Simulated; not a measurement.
# Vibrational modes of BaTiO₃

BaTiO₃, trigonal, space group R3m (No. 160), a = 5.635 Å and c = 6.926 Å. The arrows show how the atoms move in two of the vibrations at the zone centre; half a period later all arrows turn round. Modes computed with PBEsol from the forces in 1 × 1 × 1 supercells with displaced atoms (a plane-wave cutoff of 420 eV and 6 × 6 × 6 k-points in the supercell), at the computed lattice constants.

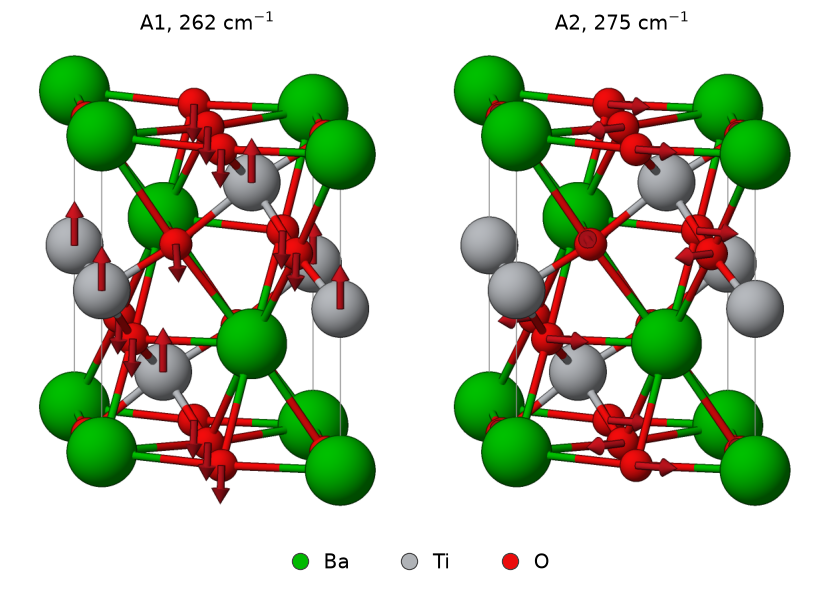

- The A1 mode at 262 cm⁻¹: Ti has 57 % of the kinetic energy.
- The A2 mode at 275 cm⁻¹: the Ba atom and the Ti atom stay at rest and the O atoms move. It absorbs no infrared light.
- For polar vibrations these are the transverse frequencies; the longitudinal partner, which the crystal's own electric field lifts, lies higher.

Cost of the run (DFPT phonons, PBEsol, BaTiO3, 5 atoms, k-mesh 6×6×6, cutoff 420 eV): 79 s of wall time on 4 threads of Arm Neoverse V1, shared host.
